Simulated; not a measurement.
# Ca on Ta(110): the work function

The potential energy of an electron, averaged over planes parallel to the surface, for a clean slab of Ta(110) and one with Ca on its upper face (PBE). Zero is each slab's Fermi level.

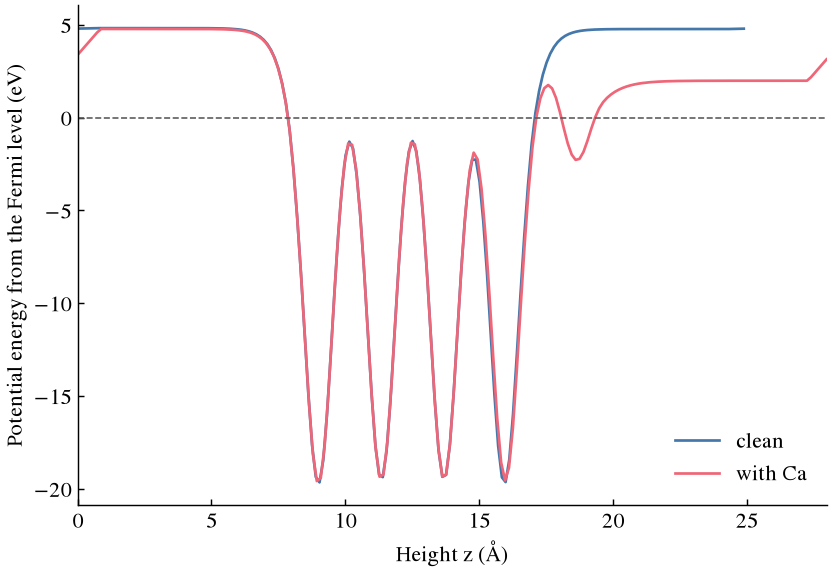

There is one Ca atom to 31.0 Å² of surface. Ca lowers the work function of the covered face from 4.77 to 1.98 eV; the bare lower face of the same slab stays at 4.77 eV. A drop means that the layer carries a dipole with its positive end outwards, of 0.48 e Å for each adsorbate. The slopes at the cell's edges are the counter-step of the dipole correction.

Values given without a source come from calculations.

What the underlying runs cost (PBE, cutoff 420 eV), all on 4 threads of Intel Xeon 6975P-C (Granite Rapids), shared host:

| run | formula | atoms | k-mesh | wall time |
| --- | --- | --- | --- | --- |
| relaxation of atoms | Ta | 4 | 12×12×1 | 8.7 s |
| relaxation of atoms and DOS | CaTa16 | 17 | 6×6×1 | 3.4 min |
